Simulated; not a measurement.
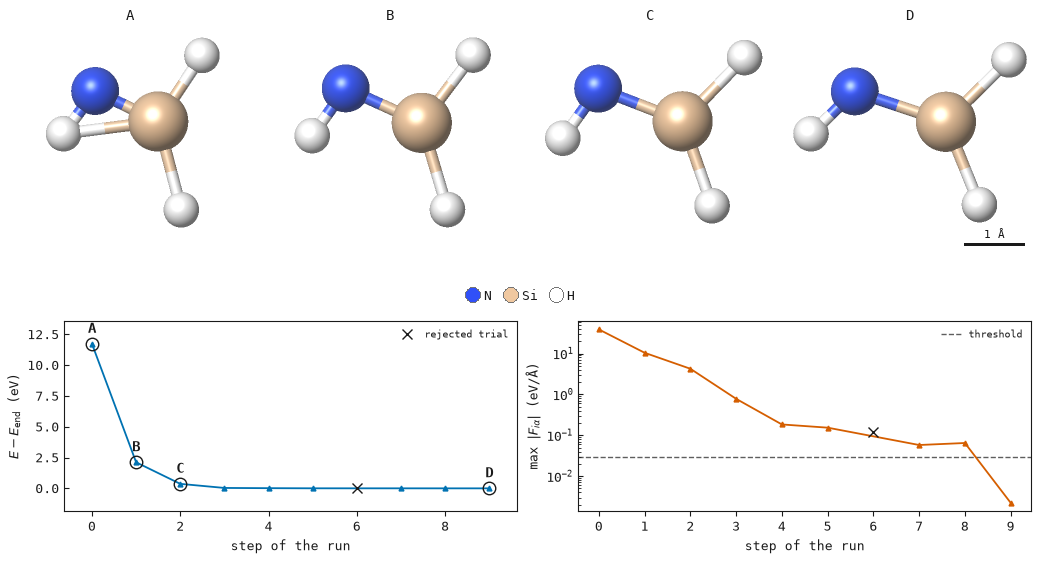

Frames of a relaxation of SiNH3, marked on the history of the run. Style: ball-and-stick. Shown face on.

Method: RKS PBE-D4/def2-SVP.

Input file:
```yaml
crystal:
  periodic: [false, false, false]
  atoms:
    - {symbol: N, position_ang: [0.575296, -0.460541, 0.560218]}
    - {symbol: Si, position_ang: [-0.034761, 0.266455, -0.149174]}
    - {symbol: H, position_ang: [0.027095, -1.170524, 0.581538]}
    - {symbol: H, position_ang: [-1.394185, 0.072414, -0.853276]}
    - {symbol: H, position_ang: [0.826556, 1.292197, -0.139305]}
basis:
  gaussian: {orbitals: def2-SVP}
hamiltonian: {xc: pbe, dispersion: d4}
relax: {f_tol: 0.03, max_steps: 250}
```

Launched with:
```bash
dft run in.yaml --threads 2 --pin off --events-out ev --progress --plain --max-ram 4352MiB
```

> What happens along the run?

After 8 accepted moves (9 points after the start) the energy has fallen by 11.727 eV. Largest force component: 39 eV/Å at the start, 0.0022 eV/Å at the end. The line search rejected the trial step at point 6 of the run, counted from 0. The atom that moves furthest after the best rigid fit is H3 (0.55 Å). Largest moves by element: H 0.55 Å, N 0.34 Å, Si 0.13 Å. Near-neighbour distances that change, for instance: Si2–H3 1.613 → 2.292 Å, N1–Si2 1.185 → 1.626 Å, Si2–H5 1.339 → 1.494 Å, N1–H3 0.897 → 1.031 Å. Among the angles between lasting bonds that change: N1–Si2–H5 97.7° → 117.0°, H4–Si2–H5 131.8° → 112.5°, Si2–N1–H3 100.7° → 117.5°. Cost: 4.4 s on 2 threads of Arm Neoverse V2 (shared host). From step 0 to 1: H3 moves most (0.20 Å), energy −9.613 eV. From step 1 to 2: H5 moves most (0.20 Å), energy −1.750 eV. From step 2 to 9: H3 moves most (0.21 Å), energy −0.364 eV.
